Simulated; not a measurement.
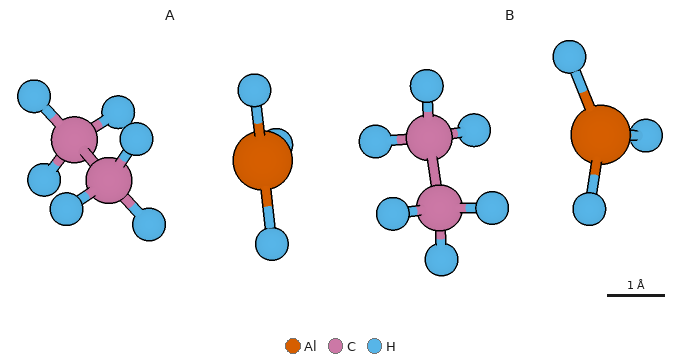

Two geometries of C2H9Al, drawn at one scale. One is the start of a relaxation, the other its converged end. A ball-and-stick model, seen at a tilt.

These are results of RKS PBE0/6-31G* in the program, not measurements. Settings: no spin polarisation; force threshold 0.03 eV/Å; at most 50 steps.

Which geometry has the lower energy?

Answer. Structure A is the relaxed one. The run was meant to prepare an end point of a later path (reaction) calculation, from a guessed geometry; whether the relaxed structure still is that end point isn't judged here. Over 30 accepted moves (32 points after the start) the energy falls by 21.7 kJ/mol. The largest force component goes from 0.47 to 0.011 eV/Å. The line search rejected the trial steps at points 21, 31 of the run, counted from 0. An H atom moves most after the best rigid fit: 1.26 Å. By element the largest moves are H 1.26 Å, C 0.52 Å, Al 0.47 Å. Among the contacts that change: Al–C 3.168 → 2.794 Å, Al–H 2.309 → 2.261 Å, Al–H 1.570 → 1.595 Å, C–C 1.527 → 1.521 Å. Among the angles between lasting bonds that change: H–C–H 106.1° → 111.3°, C–C–H 114.4° → 110.2°, C–C–H 113.6° → 111.1°. The run took 96 s on 1 thread of Arm Neoverse V1 (shared host), peak memory 0.13 GiB.
